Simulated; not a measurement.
# C6H9N (cyclopentanecarbonitrile) at MP2/6-31G(d) (spherical functions)

What is the vertical singlet–triplet gap of C6H9N (cyclopentanecarbonitrile) at MP2/6-31G* (spherical functions)? 

Program for the calculation: unnamed code.

37 further runs of the same task are left out: 37 set aside as unsound or not needed. Runs told in other sessions of the task aren't counted.

## Step 1: The system as given

C6H9N has 16 atoms, charge 0, and is taken as a singlet. SMILES: `N#CC1CCCC1`. The coordinates come from a PBE0-D4/def2-TZVP relaxation. This is one conformer, not always the lowest.

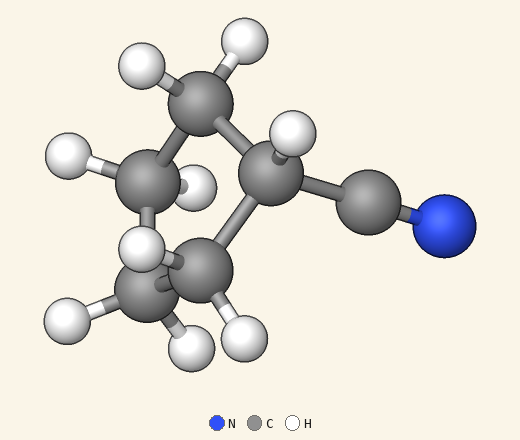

The structure, seen from a chosen angle (nitrogen blue, carbon grey, hydrogen white).

## Step 2: A single-point energy at MP2/6-31G(d) (spherical functions)

Input file job.yaml:

```yaml
crystal:
  periodic: [false, false, false]
  atoms:
    - {symbol: "N", position_ang: [1.184170, -2.728180, 0.437850]}
    - {symbol: C, position_ang: [0.881890, -1.650610, 0.703440]}
    - {symbol: C, position_ang: [0.487380, -0.281670, 1.013170]}
    - {symbol: C, position_ang: [1.090210, 0.707090, 0.005110]}
    - {symbol: C, position_ang: [0.193830, 0.580980, -1.231270]}
    - {symbol: C, position_ang: [-1.173830, 0.079940, -0.715310]}
    - {symbol: C, position_ang: [-1.020120, -0.080710, 0.801470]}
    - {symbol: H, position_ang: [0.795960, -0.070750, 2.040180]}
    - {symbol: H, position_ang: [2.143480, 0.515030, -0.201510]}
    - {symbol: H, position_ang: [1.012700, 1.707450, 0.439540]}
    - {symbol: H, position_ang: [0.116200, 1.530270, -1.763200]}
    - {symbol: H, position_ang: [0.619870, -0.140350, -1.931020]}
    - {symbol: H, position_ang: [-1.420940, -0.880000, -1.172210]}
    - {symbol: H, position_ang: [-1.986840, 0.765170, -0.959580]}
    - {symbol: H, position_ang: [-1.619230, -0.892890, 1.214170]}
    - {symbol: H, position_ang: [-1.304730, 0.839220, 1.319180]}
basis:
  gaussian:
    orbitals: 6-31G_st_-spherical.json
correlation:
  method: mp2
  frozen_orbitals: {C: 1, H: 0, "N": 1}
accuracy: high
```

The basis set 6-31G* is read from a file made from the Basis Set Exchange's data (not shown).

The run is started by

```bash
$ dft run job.yaml --threads 1 --pin off --max-ram 3480MiB --events-out events.jsonl --progress --plain --runs-dir runs
```

The program printed:

```text
Warning: RAYON_NUM_THREADS=1 ignored (pool sized by the plan → 1); use --threads N
Functional definition: HF
  name "HF"
  exchange = exact_x
  correlation = 0
2971 factors; integrals over basis functions are off by at most 3.5e-9 eV
mean field evaluation 1: about -7802.5223 eV, gradient 3.9e1 eV
mean field evaluation 2: about -7802.5214 eV, gradient 3.9e1 eV
mean field evaluation 4: about -7806.7235 eV, gradient 6.4e0 eV
mean field evaluation 8: about -7806.8471 eV, gradient 1.3e-1 eV
mean field -7806.84712688 eV, -286.8963402416 hartree, gradient 6.4e-8 eV, S^2 0.000000; 0 other end points of the search recorded, 0 dependent functions left out
7 core orbitals not correlated: weight in the atoms' cores, before any rotation towards them, 1.000 or more for the frozen orbitals, at most 0.000 for the correlated occupied ones
reference -7806.84712688 eV, -286.8963402416 hartree; 19, 19 occupied and 90, 90 virtual orbitals, 2971 factors
second order -25.02581948 eV of doubles, -0.00000000 eV of singles
Total energy: -7831.87294636 eV, -287.8160221444 hartree
```

Run time: 6.9 s. Hardware: 1 thread of Intel Xeon 6975P-C (Granite Rapids), shared host; peak memory 0.47 GiB.

## Step 3: The triplet

Input file molecule.yaml:

```yaml
crystal:
  periodic: [false, false, false]
  atoms:
    - {symbol: "N", position_ang: [1.184170, -2.728180, 0.437850]}
    - {symbol: C, position_ang: [0.881890, -1.650610, 0.703440]}
    - {symbol: C, position_ang: [0.487380, -0.281670, 1.013170]}
    - {symbol: C, position_ang: [1.090210, 0.707090, 0.005110]}
    - {symbol: C, position_ang: [0.193830, 0.580980, -1.231270]}
    - {symbol: C, position_ang: [-1.173830, 0.079940, -0.715310]}
    - {symbol: C, position_ang: [-1.020120, -0.080710, 0.801470]}
    - {symbol: H, position_ang: [0.795960, -0.070750, 2.040180]}
    - {symbol: H, position_ang: [2.143480, 0.515030, -0.201510]}
    - {symbol: H, position_ang: [1.012700, 1.707450, 0.439540]}
    - {symbol: H, position_ang: [0.116200, 1.530270, -1.763200]}
    - {symbol: H, position_ang: [0.619870, -0.140350, -1.931020]}
    - {symbol: H, position_ang: [-1.420940, -0.880000, -1.172210]}
    - {symbol: H, position_ang: [-1.986840, 0.765170, -0.959580]}
    - {symbol: H, position_ang: [-1.619230, -0.892890, 1.214170]}
    - {symbol: H, position_ang: [-1.304730, 0.839220, 1.319180]}
basis:
  gaussian:
    orbitals: 6-31G_st_-spherical.json
correlation:
  method: mp2
  frozen_orbitals: {C: 1, H: 0, "N": 1}
magnetization:
  spin_polarized: true
  initial_magnetization: 2
accuracy: high
```

The basis set 6-31G* is read from a file made from the Basis Set Exchange's data (not shown).

The run is started by

```bash
$ dft run molecule.yaml --threads 1 --pin off --max-ram 3480MiB --events-out events.jsonl --progress --plain --runs-dir runs
```

The program printed:

```text
Warning: RAYON_NUM_THREADS=1 ignored (pool sized by the plan → 1); use --threads N
[... 4 set-up lines as earlier in the session ...]
2971 factors; integrals over basis functions are off by at most 3.5e-9 eV
mean field evaluation 1: about -7789.0071 eV, gradient 3.2e1 eV
mean field evaluation 2: about -7789.0070 eV, gradient 3.2e1 eV
mean field evaluation 4: about -7799.7630 eV, gradient 9.4e0 eV
mean field evaluation 8: about -7801.0337 eV, gradient 1.6e-1 eV
mean field evaluation 16: about -7801.0335 eV, gradient 1.6e-3 eV
mean field evaluation 32: about -7801.0788 eV, gradient 2.3e-2 eV
mean field evaluation 64: about -7799.0290 eV, gradient 1.1e1 eV
mean field evaluation 96: about -7801.0406 eV, gradient 3.4e-2 eV
mean field evaluation 128: about -7801.0335 eV, gradient 4.0e-3 eV
mean field -7801.07866678 eV, -286.6843532431 hartree, gradient 1.2e-8 eV, S^2 2.017380; 6 other end points of the search recorded, 0 dependent functions left out
7 core orbitals not correlated: weight in the atoms' cores, before any rotation towards them, 1.000 or more for the frozen orbitals, at most 0.000 for the correlated occupied ones
reference -7801.07866678 eV, -286.6843532431 hartree; 20, 18 occupied and 89, 91 virtual orbitals, 2971 factors
second order -23.17587145 eV of doubles, -0.00000000 eV of singles
Total energy: -7824.25453823 eV, -287.5360508096 hartree
```

It took 44 s on 1 thread of Intel Xeon 6975P-C (Granite Rapids), shared host; peak memory 0.63 GiB.

## Step 4: What came out

At MP2/6-31G* (spherical functions), 7 core orbitals frozen:

| quantity | value |
| --- | --- |
| singlet: total energy | -287.81602 Eh |
| singlet: correlation energy (7 core orbitals frozen) | -919.7 mEh |
| triplet: total energy | -287.53605 Eh |
| triplet: correlation energy (7 core orbitals frozen) | -851.7 mEh |
| triplet: ⟨S²⟩ of the reference determinant | 2.017 |
| vertical energy of the triplet above the singlet | 7.618 eV |

In words: At this shape the triplet lies 7.62 eV (176 kcal/mol) above the singlet.
